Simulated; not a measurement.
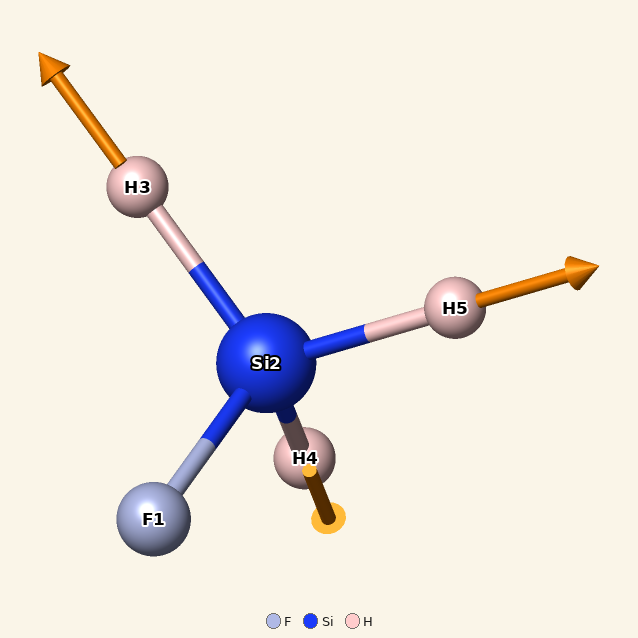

The arrows show one normal mode. Harmonic vibrations computed with RKS PBE0-D4/def2-TZVP at a stationary point of the same level.

What kind of motion is it?

Mostly in-phase stretching of 3 Si–H bonds.

Estimate its harmonic wavenumber.

2249 cm⁻¹; it is mode 7 of 9 counted from the lowest.

Time and hardware: the PBE0-D4/def2-TZVP vibrational analysis behind this (5 atoms in its input) took 5.5 s on 4 threads (processor not recorded). The program was a development build.
